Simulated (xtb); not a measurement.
**B2H4Cl2 (diborane 1,2-di Cl): levels of theory compared**

Aim: a comparison of 3 runs (GFN2-xTB, GFN0-xTB, GFN1-xTB) of B2H4Cl2 (diborane 1,2-di Cl). 

The results are computed with xtb 6.7.1.

## (1) The system as given

B2H4Cl2: 8 atoms, total charge 0, spin state singlet. One bond was lengthened or shortened from a relaxed shape.

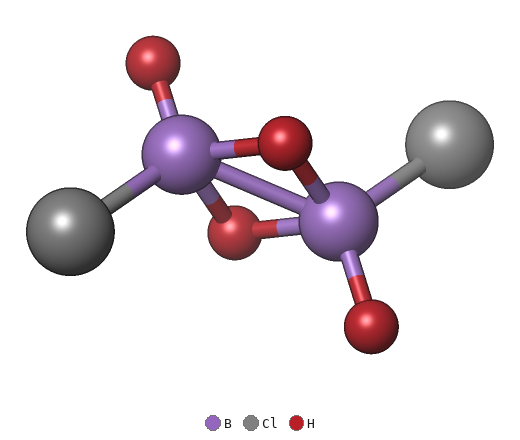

The structure, seen from a chosen angle (boron purple, chlorine grey, hydrogen red).

## (2) Energy and gradient at GFN2-xTB (run 1)

Contents of coord:

```
$coord angs
    -0.0576720    -0.3272770    -0.7909780  B
    -0.3221620     0.4704630    -2.3283880  Cl
     0.1330000    -1.6602900    -0.7982000  H
    -0.9739220     0.0442930     0.0984720  H
     0.0086180     0.6751630     0.7915120  B
     0.2701880    -0.1231770     2.3305220  Cl
    -0.1580420     1.8341630     0.7985920  H
     0.9258980     0.3038430    -0.0949480  H
$end
```

Started as:

```bash
$ xtb --json --gfn 2 --grad -- coord > run.log 2> xtb.err
```

The program printed:

```text
* xtb version 6.7.1
[...]
          :  # basis functions                  32          :
[...]
          :  # electrons                        24          :
[...]
          :  Hamiltonian                  GFN2-xTB          :
[...]
          :  net charge                          0          :
          :  unpaired electrons                  0          :
[...]
   *** convergence criteria satisfied after 14 iterations ***
[...]
         ::                     SUMMARY                     ::
         :::::::::::::::::::::::::::::::::::::::::::::::::::::
         :: total energy             -13.629876547135 Eh    ::
         :: gradient norm              0.061674133547 Eh/a0 ::
         :: HOMO-LUMO gap              4.384809207914 eV    ::
         ::.................................................::
         :: SCC energy               -13.667250720501 Eh    ::
         :: -> isotropic ES            0.061491685722 Eh    ::
         :: -> anisotropic ES          0.001641420132 Eh    ::
         :: -> anisotropic XC          0.000293752369 Eh    ::
         :: -> dispersion             -0.004349164101 Eh    ::
         :: repulsion energy           0.037374173366 Eh    ::
         :: add. restraining           0.000000000000 Eh    ::
         :: total charge               0.000000000000 e     ::
         :::::::::::::::::::::::::::::::::::::::::::::::::::::
[...]
        12        2.0000           -0.4173733             -11.3573 (HOMO)
        13                         -0.2562345              -6.9725 (LUMO)
[...]
     #   Z          covCN         q      C6AA      α(0)
     1   5 B        3.879     0.268    18.383     6.909
     2  17 Cl       0.822    -0.265   107.481    15.860
     3   1 H        0.749    -0.058     4.465     3.335
     4   1 H        1.506     0.051     2.291     2.363
     5   5 B        4.076     0.262    18.465     6.924
     6  17 Cl       0.822    -0.273   107.754    15.880
     7   1 H        0.939    -0.036     3.759     3.031
     8   1 H        1.504     0.051     2.294     2.364
[...]
     #   Z sym  total        # sym  WBO       # sym  WBO       # sym  WBO
 ---------------------------------------------------------------------------
     1   5 B    3.474 --     2 Cl   1.001     3 H    0.959     4 H    0.506
                             8 H    0.474     5 B    0.451
     2  17 Cl   1.120 --     1 B    1.001
     3   1 H    0.997 --     1 B    0.959
     4   1 H    0.997 --     1 B    0.506     5 B    0.473
     5   5 B    3.478 --     6 Cl   0.993     7 H    0.973     8 H    0.504
                             4 H    0.473     1 B    0.451
     6  17 Cl   1.105 --     5 B    0.993
     7   1 H    0.999 --     5 B    0.973
     8   1 H    0.997 --     5 B    0.504     1 B    0.474
 ---------------------------------------------------------------------------
[...]
molecular dipole:
                 x           y           z       tot (Debye)
 q only:       -0.012       0.089      -0.011
   full:       -0.009       0.064      -0.020       0.172
molecular quadrupole (traceless):
[...]
          | TOTAL ENERGY              -13.629876547135 Eh   |
          | GRADIENT NORM               0.061674133547 Eh/α |
          | HOMO-LUMO GAP               4.384809207914 eV   |
           -------------------------------------------------
[...]
```

Standard error:

```text
normal termination of xtb
```

Run time: 0.051 s. Hardware: 1 thread of Intel Xeon Platinum 8488C (Sapphire Rapids), shared host.

## (3) Energy and gradient at GFN0-xTB (run 2)

Contents of detailed.inp:

```
$chrg 0
$spin 0
$end
```

Contents of struc.xyz:

```xyz
8
diborane 1,2-di Cl
B     -0.05767200    -0.32727700    -0.79097800
Cl    -0.32216200     0.47046300    -2.32838800
H      0.13300000    -1.66029000    -0.79820000
H     -0.97392200     0.04429300     0.09847200
B      0.00861800     0.67516300     0.79151200
Cl     0.27018800    -0.12317700     2.33052200
H     -0.15804200     1.83416300     0.79859200
H      0.92589800     0.30384300    -0.09494800
```

Started as:

```bash
$ xtb struc.xyz --grad -I detailed.inp --gfn 0 --json | tee run.log
```

The program printed:

```text
* xtb version 6.7.1
[...]
          :  # basis functions                  36          :
[...]
          :  # electrons                        24          :
[...]
 Zeroth order Hamiltonian       ...        0 min,  0.000 sec ( 11.772%)
[...]
         ::                     SUMMARY                     ::
         :::::::::::::::::::::::::::::::::::::::::::::::::::::
         :: total energy             -13.473234928437 Eh    ::
         :: gradient norm              0.052996492943 Eh/a0 ::
         :: HOMO-LUMO gap              6.086301381697 eV    ::
         ::.................................................::
         :: H0 energy                -13.485871549517 Eh    ::
         :: repulsion energy           0.054951114121 Eh    ::
         :: electrostat energy        -0.040468612702 Eh    ::
         :: -> Gsolv                   0.000000000000 Eh    ::
         ::    -> Gsasa                0.000000000000 Eh    ::
         ::    -> Gshift               0.000000000000 Eh    ::
         :: dispersion energy         -0.001845880338 Eh    ::
         :: short-range corr.          0.000000000000 Eh    ::
         :: add. restraining           0.000000000000 Eh    ::
         :: total charge               0.000000000000 e     ::
         :::::::::::::::::::::::::::::::::::::::::::::::::::::
[...]
        12        2.0000           -0.4342375             -11.8162 (HOMO)
        13                         -0.2105700              -5.7299 (LUMO)
[...]
     #   Z          covCN         q      C6AA      α(0)
     1   5 B        3.879    -0.199    39.456    10.020
     2  17 Cl       0.822    -0.161   102.118    15.447
     3   1 H        0.749     0.150     1.446     1.898
     4   1 H        1.506     0.215     1.019     1.576
     5   5 B        4.076    -0.236    40.710    10.177
     6  17 Cl       0.822    -0.158   102.034    15.440
     7   1 H        0.939     0.174     1.238     1.740
     8   1 H        1.504     0.215     1.018     1.575
[...]
     #   Z sym  total        # sym  WBO       # sym  WBO       # sym  WBO
 ---------------------------------------------------------------------------
     1   5 B    2.789 --     3 H    0.791     2 Cl   0.774     4 H    0.481
                             8 H    0.447     5 B    0.257
     2  17 Cl   0.850 --     1 B    0.774
     3   1 H    0.807 --     1 B    0.791
     4   1 H    0.929 --     1 B    0.481     5 B    0.432
     5   5 B    2.796 --     7 H    0.845     6 Cl   0.754     8 H    0.466
                             4 H    0.432     1 B    0.257
     6  17 Cl   0.830 --     5 B    0.754
     7   1 H    0.859 --     5 B    0.845
     8   1 H    0.929 --     5 B    0.466     1 B    0.447
 ---------------------------------------------------------------------------
[...]
          | TOTAL ENERGY              -13.473234928437 Eh   |
          | GRADIENT NORM               0.052996492943 Eh/α |
          | HOMO-LUMO GAP               6.086301381697 eV   |
           -------------------------------------------------
[...]
```

Standard error:

```text
normal termination of xtb
```

It took 0.039 s on 1 thread of Intel Xeon Platinum 8488C (Sapphire Rapids), shared host.

## (4) Energy and forces at GFN1-xTB (run 3)

coord is that of step 2.

Started as:

```bash
$ xtb coord --grad --gfn1 > xtb.out 2> xtb.err
```

The program printed:

```text
* xtb version 6.7.1
[...]
[WARNING] Please study the warnings concerning your input carefully
-1- prog_main_parseArguments: The use of '--gfn1' is discouraged, please use '--gfn 1' next time
########################################################################
[...]
          :  # basis functions                  36          :
[...]
          :  # electrons                        24          :
[...]
          :  Hamiltonian                  GFN1-xTB          :
[...]
          :  net charge                          0          :
          :  unpaired electrons                  0          :
[...]
   *** convergence criteria satisfied after 9 iterations ***
[...]
         ::                     SUMMARY                     ::
         :::::::::::::::::::::::::::::::::::::::::::::::::::::
         :: total energy             -13.437911011025 Eh    ::
         :: gradient norm              0.067992557016 Eh/a0 ::
         :: HOMO-LUMO gap              5.520354485308 eV    ::
         ::.................................................::
         :: SCC energy               -13.496749983925 Eh    ::
         :: -> electrostatic           0.010402208844 Eh    ::
         :: repulsion energy           0.061547684359 Eh    ::
         :: dispersion energy         -0.002708711458 Eh    ::
         :: halogen bond corr.         0.000000000000 Eh    ::
         :: add. restraining           0.000000000000 Eh    ::
         :: total charge               0.000000000000 e     ::
         :::::::::::::::::::::::::::::::::::::::::::::::::::::
[...]
        12        2.0000           -0.4542158             -12.3598 (HOMO)
        13                         -0.2513465              -6.8395 (LUMO)
[...]
     #   Z sym  total        # sym  WBO       # sym  WBO       # sym  WBO
 ---------------------------------------------------------------------------
     1   5 B    3.456 --     2 Cl   1.011     3 H    0.929     4 H    0.512
                             8 H    0.481     5 B    0.455
     2  17 Cl   1.135 --     1 B    1.011
     3   1 H    0.994 --     1 B    0.929
     4   1 H    1.042 --     1 B    0.512     5 B    0.478
     5   5 B    3.466 --     6 Cl   1.006     7 H    0.950     8 H    0.508
                             4 H    0.478     1 B    0.455
     6  17 Cl   1.120 --     5 B    1.006
     7   1 H    0.998 --     5 B    0.950
     8   1 H    1.042 --     5 B    0.508     1 B    0.481
 ---------------------------------------------------------------------------
[...]
          | TOTAL ENERGY              -13.437911011025 Eh   |
          | GRADIENT NORM               0.067992557016 Eh/α |
          | HOMO-LUMO GAP               5.520354485308 eV   |
           -------------------------------------------------
[...]
```

Standard error:

```text
normal termination of xtb
```

Wall time 0.043 s (1 thread of Intel Xeon Platinum 8488C (Sapphire Rapids), shared host).

## (5) Overview of the runs

```csv
run,level,energy (Eh),dipole moment (D),HOMO energy (eV),LUMO energy (eV),wall time
1,GFN2-xTB,-13.629877,0.17,-11.36,-6.97,0.051 s
2,GFN0-xTB,-13.473235,0.73,-11.82,-5.73,0.039 s
3,GFN1-xTB,-13.437911,0.26,-12.36,-6.84,0.043 s
```

## (6) Summary of results

```
                       quantity         value
            run 3: total energy  -13.43791 Eh
           run 3: dipole moment        0.26 D
             run 3: HOMO energy     -12.36 eV
             run 3: LUMO energy      -6.84 eV
           run 3: HOMO–LUMO gap       5.52 eV
       run 3: dispersion energy  -7.11 kJ/mol
run 3: largest force on an atom    2.533 eV/Å
```

In words: The dipole moment (its size) runs from 0.17 D (GFN2-xTB) to 0.73 D (GFN0-xTB). The HOMO–LUMO gap runs from 4.38 eV (GFN2-xTB) to 6.09 eV (GFN0-xTB). Force-field and semi-empirical energies have zeros of their own, so their totals don't compare. All runs together took 0.13 s, the longest 0.051 s.
